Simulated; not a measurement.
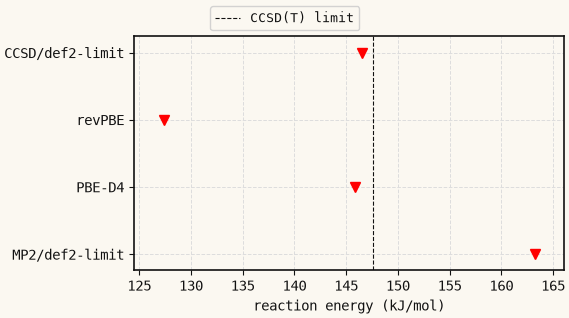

Electronic reaction energy of CH₇BOSi (B[SiH2]OC) → CH₅BO (BOC) + SiH₂ ([SiH2]) [singlet] (SMILES in brackets) at several levels (functionals in def2-TZVPP unless a basis is named), isolated molecules at PBE0-D4 triple-zeta geometries, minima by their frequencies, no zero-point or thermal terms. The line is frozen-core CCSD(T) at the basis limit (MP2 extrapolated from triple and quadruple zeta, plus CCSD(T) less MP2 in a smaller set). No dispersion term is added to revPBE. The limit lies 8.6 kJ/mol from CCSD(T)/def2-TZVPP, so the line itself is uncertain by a part of that.

What do zero-point energy and temperature add?

Answer. Zero-point change −8.9 kJ/mol; at 298.15 K and 1 bar the CCSD(T) limit plus thermal terms gives an enthalpy of reaction of 141.2 and a free energy of 100.7 kJ/mol (harmonic PBE0-D4 modes, ideal gas).

Which level comes closest to the line (CCSD(T) limit), and which misses most?

Answer. Closest CCSD/def2-limit (146.6 kJ/mol), against 147.6 kJ/mol; farthest revPBE (127.3 kJ/mol).

Known limits of this run: one conformer of each flexible molecule.
